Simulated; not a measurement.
# Electron–phonon scattering in HfRe2 in the C11b ordering, part 3 of 4

Each step names its level of theory.

So far, log mean phonon energy ħω_log (meV): step 6 (resistivity: q 2×2×2, k 6×6×6, scattering 8×8×8) 18.3. Also resistivity at 300 K (μΩ cm): step 6 18.2.

The structure was built from a prototype and need not be the compound's stable phase.

**7. Resistivity: q 2×2×2, k 8×8×8, scattering 12×12×12**

Level of this step: DFT PBE, scalar-relativistic, plane waves, PAW.

The next rung changes the k mesh of the density and its response; the scattering mesh, which samples the Fermi surface.

File input.yaml:

```yaml
crystal:
  lattice:
    - [3.2077913271, 0.0, 0.0]
    - [0.0, 3.2077913271, 0.0]
    - [1.6038956636, 1.6038956636, 4.8862313933]
  atoms:
    - { symbol: Hf, position: [0.0, 0.0, 0.0] }
    - { symbol: Re, position: [0.6735459287, 0.6735459287, 0.6529081425] }
    - { symbol: Re, position: [0.3264540713, 0.3264540713, 0.3470918575] }
kpoints:
  mp_grid: { grid: [8, 8, 8] }
hamiltonian:
  xc: pbe
scf:
  occupations: { method: methfessel_paxton, width: 0.2 }
output:
  eigenvalues: true
phonons:
  method: dfpt
  qmesh: [2, 2, 2]
  temperatures: { t_max: 1000, t_step: 50 }
  qpath:
    path:
      - [[0.0, 0.0, 0.0], [0.5, 0.5, 0.5], [0.5, 0.5, 0.75], [0.5, 0.0, 0.5], [0.0, 0.0, 0.0], [0.0, 0.0, 0.5], [0.44612663, 0.0, 0.72306331]]
      - [[0.55387337, 0.0, 0.27693669], [0.0, 0.0, 0.0]]
      - [[0.5, 0.5, 0.5], [0.55387337, 0.44612663, 0.5]]
      - [[0.44612663, 0.44612663, 0.94612663], [0.0, 0.0, 0.5]]
    npoints: 10
  electrical_resistivity:
    mesh: [12, 12, 12]
    temperatures: [20.0, 50.0, 77.0, 100.0, 150.0, 200.0, 300.0, 400.0, 600.0, 800.0]
```

Started as:

```console
> dft run input.yaml --threads 4 --pin off --max-ram 8192MiB --backend cpu --events-out ev --progress --plain --runs-dir out
```

Numbers of over 12 decimals in the logs are rounded to 6 here.

The log of the run:

```text
[...]
Crystal: 3 atoms, lattice volume = 50.279 Å³
Basis set: ecut = 420 eV, 965 PW (Γ), exchange–correlation on 80×80×80 points (8 copies of the dense FFT grid, shifted against one another)
Bands: 34, of which v1, the nominal top of the filled ones, is band 28 counted from 1 (27 counted from 0)
Symmetry: 16 space group operations
k-points: 59 of 512
[...]
400.00      1.9875e1              no      1.7338e1      1.7338e1      2.4950e1        2.0823e1          1.9968e1
    600.00      2.9848e1              no      2.5965e1      2.5965e1      3.7613e1        3.1671e1          2.9965e1
    800.00      3.9571e1              no      3.4363e1      3.4363e1      4.9988e1        4.2725e1          3.9708e1
[...]
vibrations of 8 cells: unjudged by the run; compare a larger repeat
[...]
[key lines of the parts left out:]
SCF converged after 10 iterations
Free energy (F): -37458.008490 eV
Fermi energy:    23.259738 eV
```

It took 3.4 min on 4 threads of Arm Neoverse V2, shared host; peak memory 1.2 GiB; 13 min of CPU time.

This step gave:

| Property | Result |
| --- | --- |
| zero point energy | 0.07925 eV/cell |
| highest frequency, solved or plainly interpolated | 201.1 cm⁻¹ |
| Debye temperature (second moment) | 272 K |
| resistivity at 300 K | 14.71 μΩ cm, mean of the axes |
| coupling constant λ | 0.2916 |
| density of states at the Fermi level | 0.7352 states/eV a spin and cell |
| log mean phonon energy ħω_log | 16.58 meV |
| transport coupling constant λ_tr | 0.2822, 0.2822, 0.2922 (xx, yy, zz) |
| Drude plasma energy | 5.036, 5.036, 4.272 eV (xx, yy, zz) |
| resistivity times mean free path | 12.42, 12.42, 15.2 × 10⁻¹⁶ Ω m² (xx, yy, zz) |
| second-moment phonon energy ħω₂ | 17.64 meV, from the broadened α²F curve |

Some points of the scattering mesh along the symmetry lines, up to three branches each (those of largest λ), at most 39 rows; the frequencies are those of the scattering step, which can differ from the solved and plainly interpolated ones; single rows converge slowly. Mode couplings:

| q1 | q2 | q3 | branch | ħω (meV) | λ_q | half width (meV) |
| --- | --- | --- | --- | --- | --- | --- |
| 0.4167 | 0.4167 | 0.4167 | 3 | 16.05 | 0.0231 | 0.0137 |
| 0.4167 | 0.4167 | 0.4167 | 5 | 19.8 | 0.0162 | 0.0146 |
| 0.4167 | 0.4167 | 0.4167 | 6 | 20.7 | 0.0209 | 0.0207 |
| 0.5 | 0.1667 | 0.5833 | 1 | 13.67 | 0.0245 | 0.0106 |
| 0.5 | 0.1667 | 0.5833 | 2 | 14.76 | 0.0268 | 0.0135 |
| 0.5 | 0.1667 | 0.5833 | 3 | 15.71 | 0.0323 | 0.0184 |
| 0.1667 | 0 | 0.1667 | 4 | 15.93 | 0.106 | 0.062 |
| 0.1667 | 0 | 0.1667 | 5 | 15.96 | 0.12 | 0.0708 |
| 0.1667 | 0 | 0.1667 | 9 | 23.78 | 0.0548 | 0.0716 |
| 0 | 0 | 0.3333 | 6 | 19.48 | 0.118 | 0.104 |
| 0 | 0 | 0.3333 | 7 | 19.48 | 0.118 | 0.104 |
| 0 | 0 | 0.3333 | 9 | 22.72 | 0.0992 | 0.118 |
| 0 | 0 | 0.5 | 7 | 19.83 | 0.0389 | 0.0354 |
| 0 | 0 | 0.5 | 8 | 19.83 | 0.0389 | 0.0354 |
| 0 | 0 | 0.5 | 9 | 22.28 | 0.105 | 0.12 |

By its own test the run is not converged in the mesh. λ = 0.292 and 14.7 μΩ cm at 300 K, against 1.05 and 18.2 in the run with q 2×2×2, k 6×6×6, scattering 8×8×8 (-72.2 % and -19.0 %). The run's own test puts 56 % between its two finest meshes on the component of the resistivity at 300 K that moves most, more than that change. By the run's own test λ moves by 20 % between its two finest scattering meshes.

**8. Tight relaxation (LDA, PAW)**

The cell is relaxed at this level, with tight thresholds.

Total energies of two functionals don't compare.

This step: DFT LDA, scalar-relativistic, plane waves, PAW.

File input.yaml:

```yaml
crystal:
  lattice:
    - [3.2077238242, 0.0, 0.0]
    - [0.0, 3.2077238242, 0.0]
    - [1.6038619121, 1.6038619121, 4.8866596412]
  atoms:
    - { symbol: Hf, position: [0.0, 0.0, 0.0] }
    - { symbol: Re, position: [0.6735493728, 0.6735493728, 0.6529012544] }
    - { symbol: Re, position: [0.3264506272, 0.3264506272, 0.3470987456] }
kpoints:
  mp_grid: { grid: [10, 10, 10] }
hamiltonian:
  xc: lda
scf:
  occupations: { method: methfessel_paxton, width: 0.2 }
output:
  forces: true
  stress: true
  eigenvalues: true
basis:
  ecutwfc: 350.0
relax:
  adjacent_minimum: "off"
  f_tol: 0.001
  max_steps: 60
  cell: { stress_tol: 0.01 }
```

The log of the run:

```text
[the first part of the log is left out]
  E_paw        = -23492.797146  (= ΣΔE_a)
  E_vpaw       = 1110.240167  (= ΣTr[D̂ρ^β])
  E_aug_tail   = -0.000213  (compensation charges beyond the density's cutoff)
  E_ewald      = -8976.818443
  E_core_change = 3.095395  (= ΣΔE_core)
  E_smearing   = -0.000301  (= −TS)
  E_closure    = -0.000000  (closes the sum)
  Σ components = -36692.633261   (vs F -36692.633261, Δ=0.00e0)
[...]
--- Stress (GPa, compression-positive) ---
        0.000071       0.000000       0.000000
        0.000000       0.000071       0.000000
        0.000000       0.000000      -0.000241
  P = ⅓ Tr σ = -0.0000 GPa (-0.000 kbar)
--- Band table (eV; the first three rows and the last of 102) ---
[...]
--- Relaxed structure (8 steps of the walk, 7 accepted, 3 SCFs on fresh bases) ---
[...]
cell:  # Å, volume = 47.7526 Å³
    - [3.156985, 0, 0.0]
    - [0, 3.156985, 0.0]
    - [1.578493, 1.578493, 4.791288]
  atoms:
    - { symbol: Hf, position: [0, 0, 0.0] }
    - { symbol: Re, position: [0.672843, 0.672843, 0.654314] }
    - { symbol: Re, position: [0.327157, 0.327157, 0.345686] }
```

Wall time 18 s (4 threads); peak memory 0.44 GiB.

The steps of the relaxation:

| step | energy less that of the first step (eV) | largest force component (eV/Å) | pressure (GPa) | volume (Å³) |
| --- | --- | --- | --- | --- |
| 1 | 0.0000 | 0.0746 | -13.15 | 50.28 |
| 2 | 0.2822 | 0.2667 | 33.85 | 43.40 |
| 3 | -0.1156 | 0.0013 | -1.85 | 48.14 |
| 4 | -0.1194 | 0.0033 | 0.16 | 47.80 |
| 5 | -0.1194 | 0.0019 | 0.06 | 47.82 |
| 6 | -0.1194 | 0.0000 | 0.00 | 47.83 |
| 7 | -0.1080 | 0.0017 | -0.43 | 47.83 |
| 8 | -0.1085 | 0.0002 | 0.00 | 47.75 |
| 9 | -0.1081 | 0.0001 | -0.01 | 47.75 |
| 10 | -0.1081 | 0.0000 | 0.00 | 47.75 |
| 11 | -0.1081 | 0.0000 | 0.00 | 47.75 |

The log counts 3 steps on a newly chosen plane-wave basis, not all of them marked here; energy and pressure can jump at such steps. Relaxation step 2 was tried and not accepted.

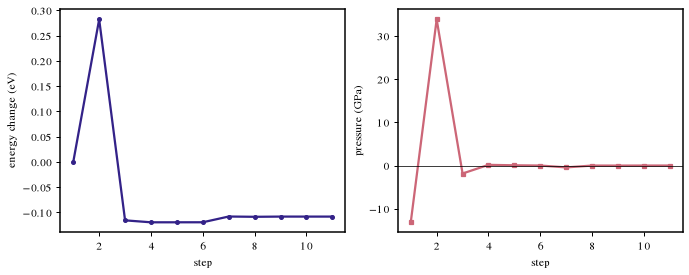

Energy and pressure along the relaxation.

| conventional cell, symmetrised | before | after | change |
| --- | --- | --- | --- |
| a (Å) | 3.208 | 3.157 | -1.6 % |
| b (Å) | 3.208 | 3.157 | -1.6 % |
| c (Å) | 9.773 | 9.583 | -2.0 % |
| volume (Å³/atom) | 16.76 | 15.92 | -5.0 % |

Final coordinates:

```
Hf Re
1.0
     3.15699    0.00000    0.00000
     0.00000    3.15699    0.00000
     1.57849    1.57849    4.79129
Hf Re
1 2
Direct
  0.00000 0.00000 0.00000
  0.67284 0.67284 0.65431
  0.32716 0.32716 0.34569
```

Numbers from this step:

```yaml
pressure: -3.32e-5 GPa
volume_per_atom: 15.92 Å³
```

The largest force is now 2.3e-6 eV/Å and the largest stress component 2.4e-4 GPa, small enough for phonons.

**9. Electron–phonon run: cutoff 350 eV, LDA at its own relaxed cell**

The functional sets the lattice constant, the bands and the force constants.

File input.yaml:

```yaml
crystal:
  lattice:
    - [3.1569850106, 0.0, 0.0]
    - [0.0, 3.1569850106, 0.0]
    - [1.5784925053, 1.5784925053, 4.7912884769]
  atoms:
    - { symbol: Hf, position: [0.0, 0.0, 0.0] }
    - { symbol: Re, position: [0.6728432282, 0.6728432282, 0.6543135436] }
    - { symbol: Re, position: [0.3271567718, 0.3271567718, 0.3456864564] }
kpoints:
  mp_grid: { grid: [6, 6, 6] }
hamiltonian:
  xc: lda
scf:
  occupations: { method: methfessel_paxton, width: 0.2 }
output:
  eigenvalues: true
basis:
  ecutwfc: 350.0
phonons:
  method: dfpt
  qmesh: [2, 2, 2]
  temperatures: { t_max: 1000, t_step: 50 }
  qpath:
    path:
      - [[0.0, 0.0, 0.0], [0.5, 0.5, 0.5], [0.5, 0.5, 0.75], [0.5, 0.0, 0.5], [0.0, 0.0, 0.0], [0.0, 0.0, 0.5], [0.44573118, 0.0, 0.72286559]]
      - [[0.55426882, 0.0, 0.27713441], [0.0, 0.0, 0.0]]
      - [[0.5, 0.5, 0.5], [0.55426882, 0.44573118, 0.5]]
      - [[0.44573118, 0.44573118, 0.94573118], [0.0, 0.0, 0.5]]
    npoints: 10
  electrical_resistivity:
    mesh: [8, 8, 8]
    temperatures: [20.0, 50.0, 77.0, 100.0, 150.0, 200.0, 300.0, 400.0, 600.0, 800.0]
  electron_occupations: "off"
```

The log of the run:

```text
Warning: basis.ecutwfc = 350 eV is below the records' recommended 420 eV, and the density's cutoff is lower with it unless basis.ecutrho_ratio is high enough to keep the records' density cutoff: compare with a run at a higher cutoff
[...]
Crystal: 3 atoms, lattice volume = 47.753 Å³
Basis set: ecut = 350 eV, 699 PW (Γ), exchange–correlation on 72×72×72 points (8 copies of the dense FFT grid, shifted against one another)
Bands: 34, of which v1, the nominal top of the filled ones, is band 28 counted from 1 (27 counted from 0)
Symmetry: 16 space group operations
k-points: 30 of 216
[...]
SCF iter   1: F=—  HF=-36692.660227 eV  |F-HF|=—  |Δ(HF+E_count)|=         —  Δρ=6.16e-3  dr2=7.46e-3  ethr=1.77e-3  ⟨swp⟩=4.8  Hψ=3355  notcnv=0
[...]
SCF iter  10: F=-36692.659853 eV  HF=-36692.659853 eV  |F-HF|=1.46e-11  |Δ(HF+E_count)|=  7.28e-12  S|Δr|=    0.00e0  Δρ=2.96e-8  dr2=9.45e-13  ethr=1.00e-12  ⟨swp⟩=6.3  Hψ=4266  notcnv=0
SCF 1 converged in 10 iterations: F = -36692.659853 eV  dr2 = 9.45e-13
[...]
SCF iter   3: F=-36692.659853 eV  HF=-36692.659853 eV  |F-HF|=0.00e0  |Δ(HF+E_count)|=    0.00e0  S|Δr|=    0.00e0  Δρ=5.86e-8  dr2=8.94e-13  ethr=1.00e-12  ⟨swp⟩=1.0  Hψ=2160  notcnv=0
SCF 2 converged in 3 iterations: F = -36692.659853 eV  dr2 = 8.94e-13
[...]
SCF iter   1: F=—  HF=-36692.660227 eV  |F-HF|=—  |Δ(HF+E_count)|=         —  Δρ=6.16e-3  dr2=7.46e-3  ethr=1.77e-3  ⟨swp⟩=4.8  Hψ=3355  notcnv=0
[...]
SCF iter  10: F=-36692.659853 eV  HF=-36692.659853 eV  |F-HF|=1.46e-11  |Δ(HF+E_count)|=  7.28e-12  S|Δr|=    0.00e0  Δρ=2.95e-8  dr2=9.34e-13  ethr=1.00e-12  ⟨swp⟩=2.2  Hψ=2018  notcnv=0
SCF 3 converged in 10 iterations: F = -36692.659853 eV  dr2 = 9.34e-13
[...]
SCF converged after 10 iterations
[...]
Free energy (F): -36692.659853 eV
[...]
Internal energy: -36692.655205 eV  (E = F + TS)
E sigma→0 (E₀):  -36692.658691 eV
Entropy (-TS):   -0.004648 eV (-1.549 meV/atom)
Fermi energy:    24.313140 eV
[...]
--- Band table (eV; the first three rows and the last of 30) ---
  k-point 0: bands = [... 24 lower, 22.3338, 22.3338, 22.3548, 24.3454, 24.3454, 26.0960, 26.3965, 26.5209, ... 2 higher]
  k-point 1: bands = [... 24 lower, 22.2987, 22.2987, 22.4294, 24.0188, 24.0188, 25.8310, 25.9957, 26.1163, ... 2 higher]
  k-point 2: bands = [... 24 lower, 22.2297, 22.2297, 22.6016, 23.5819, 23.5819, 25.1498, 25.3466, 25.8559, ... 2 higher]
  k-point 29: bands = [... 24 lower, 21.1879, 21.7347, 23.7380, 24.7649, 25.4119, 25.7619, 25.7956, 25.8395, ... 2 higher]
[...]
ASR residual: 1.195e-5 → 0.000e0 eV/Å²; symmetrization residual: 1.002e-7 eV/Å²
  ASR residual per site (eV/Å²): 1.20e-5 5.12e-6 5.12e-6
  Γ frequencies (cm⁻¹): 0.00 0.00 0.00 129.24 129.24 150.25 150.25 194.02 194.04
--- Phonons (arbitrary-q DFPT): 4 irreducible q on the 2×2×2 mesh ---
[...]
interpolated dispersion: 94 rows × 9 modes
[...]
--- Electrical resistivity: potentials and phonons of a 2×2×2 supercell ---
[...]
at the Fermi level of each mesh (of a tensor a third of its trace):
[...]
8×8×8                     0.9584              5.2470    0.4220    0.4177          16.578
          4×4×4                     0.6676              4.0151    0.2931    0.2931          17.100
  resistivity on the deck's mesh, µΩ·cm:
[...]
20.00     9.0205e-3              no     8.4621e-3     8.4621e-3     1.0137e-2       1.9969e-2         9.7750e-3
     50.00     6.7431e-1              no     6.4431e-1     6.4431e-1     7.3430e-1       9.5159e-1         6.8569e-1
     77.00      2.2395e0              no      2.1397e0      2.1397e0      2.4389e0        2.6414e0          2.2730e0
    100.00      3.7755e0              no      3.6061e0      3.6061e0      4.1144e0        4.1881e0          3.8289e0
    150.00      6.9982e0              no      6.6843e0      6.6843e0      7.6260e0        7.4431e0          7.0914e0
    200.00      9.9838e0              no      9.5398e0      9.5398e0      1.0872e1        1.0524e1          1.0113e1
    300.00      1.5537e1              no      1.4860e1      1.4860e1      1.6892e1        1.6346e1          1.5735e1
    400.00      2.0748e1              no      1.9859e1      1.9859e1      2.2525e1        2.1873e1          2.1013e1
    600.00      3.0558e1              no      2.9290e1      2.9290e1      3.3094e1        3.2440e1          3.0954e1
    800.00      3.9932e1              no      3.8306e1      3.8306e1      4.3186e1        4.2795e1          4.0458e1
[...]
vibrations of 8 cells: unjudged by the run; compare a larger repeat
[...]
```

The job ended after 92 s (4 threads; peak memory 0.77 GiB).

Numbers from this step:

```
zero point energy                                 : 0.08128 eV/cell
highest frequency, solved or plainly interpolated : 211.7 cm⁻¹
Debye temperature (second moment)                 : 279 K
resistivity at 300 K                              : 15.54 μΩ cm, mean of the axes
coupling constant λ                               : 0.422
density of states at the Fermi level              : 0.9584 states/eV a spin and cell
transport coupling constant λ_tr                  : 0.4177, 0.4177, 0.4179 (xx, yy, zz)
Drude plasma energy                               : 5.387, 5.387, 4.954 eV (xx, yy, zz)
resistivity times mean free path                  : 10.84, 10.84, 11.8 × 10⁻¹⁶ Ω m² (xx, yy, zz)
second-moment phonon energy ħω₂                   : 17.6 meV, from the broadened α²F curve
```

The Eliashberg function α²F has structure finer than the step of the table below, so its rows give means over 2 meV, whole bins alone (the curve runs from 0.103 to 26.1 meV). Peaks (meV: height): α²F 15.9: 0.675, 18.1: 0.500, 24.3: 0.372; α²F tr 15.9: 0.569, 18.6: 0.461, 22.9: 0.218, 24.3: 0.334.

The Eliashberg function α²F by phonon energy; means over each step:

| phonon energy (meV) | α²F | α²F tr |
| --- | --- | --- |
| 2 | 4.4e-5 | 2.7e-5 |
| 4 | 8.4e-4 | 4.8e-4 |
| 6 | 0.00507 | 0.00327 |
| 8 | 0.0137 | 0.0100 |
| 10 | 0.0329 | 0.0272 |
| 12 | 0.0802 | 0.0748 |
| 14 | 0.235 | 0.247 |
| 16 | 0.438 | 0.416 |
| 18 | 0.356 | 0.360 |
| 20 | 0.193 | 0.207 |
| 22 | 0.154 | 0.168 |
| 24 | 0.249 | 0.238 |

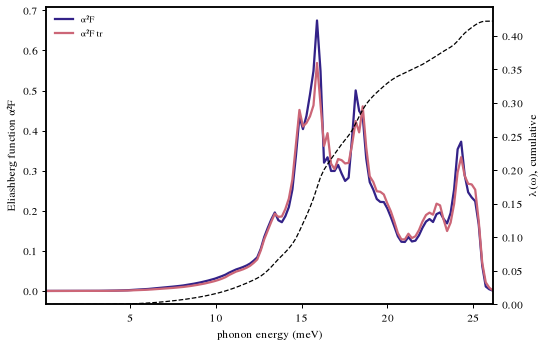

Eliashberg function α²F against phonon energy. The dashed line is the running λ.

By its own test the run is not converged in the mesh. λ = 0.422 and 15.5 μΩ cm at 300 K, against 1.05 and 18.2 in the run with q 2×2×2, k 6×6×6, scattering 8×8×8 (-59.8 % and -14.4 %). The run's own test puts 84 % between its two finest meshes on the component of the resistivity at 300 K that moves most, more than that change; on the next coarser mesh the mean ρ changes by -27.1 % between the two runs, against -14.4 % on the finest. By the run's own test λ moves by 31 % between its two finest scattering meshes. A setting like this serves as a test and not for results.

[end of part 3 of 4]

[Logs are printed without paths, hosts, clocks, repeated set-up lines and the standing remarks that a program may print on its own settings, such as how far it seeks lower states.]

[Hosts, paths, dates, database ids (printed as entryN), source tags and the programs' standing remarks are cut or masked in the printed files.]
